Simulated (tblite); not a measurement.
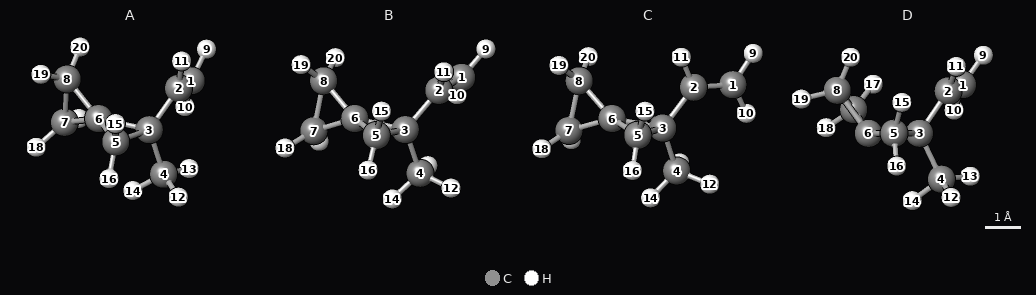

4 geometries from one relaxation of C$_{8}$H$_{12}$, in shuffled order. A ball-and-stick model, seen at a tilt.

Level of theory: GFN2-xTB geometry optimisation, gas phase (tblite 0.8.0). 

Q: Order the frames from highest to lowest energy.

A: D, A, B, C. They are steps 0, 23, 87, 159, at +3.995 eV, +0.657 eV, +0.077 eV relative to the last. The largest move after the best rigid fit is that of H17, 2.02 Å. Largest moves by element: H 2.02 Å, C 1.06 Å. Near-neighbour distances that change, for instance: C3–C5 1.460 → 1.530 Å, C5–C6 1.410 → 1.476 Å, C7–H18 1.136 → 1.081 Å, C6–C8 1.533 → 1.478 Å. Among the angles between lasting bonds that change: C5–C6–C8 104.8° → 137.8°, C3–C6–C7 105.2° → 136.7°, C3–C6–C8 125.9° → 137.5°. Groups turn about C2–C3 by about 55°, C3–C4 by about 45°. After 159 geometry steps the energy has fallen by 3.995 eV.
